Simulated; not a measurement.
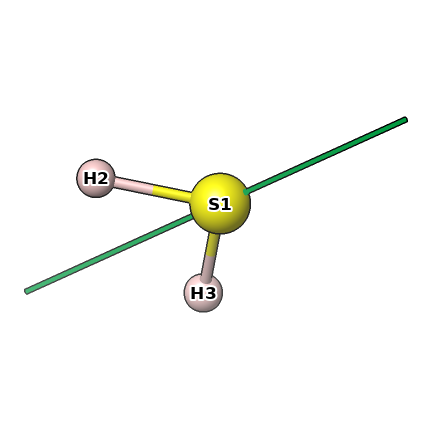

A line through the centre of mass is drawn in. Depth is shown by fading: the farther an atom, the more it takes the colour of the background. The computed structure is the end point of a PBE0-D4/def2-TZVP optimisation.

Is the line a proper rotation axis of the structure, and of what order?

Answer. Yes, a C2 axis. A turn by 180° leaves S1 in place and moves H2 ↔ H3. The point group is C2v.

Cost: the PBE0-D4/def2-TZVP relaxation behind this (3 atoms in its input) took 1.3 s of wall time on 4 threads of AMD EPYC. The host was shared, so the time is rough. The program was a development build.
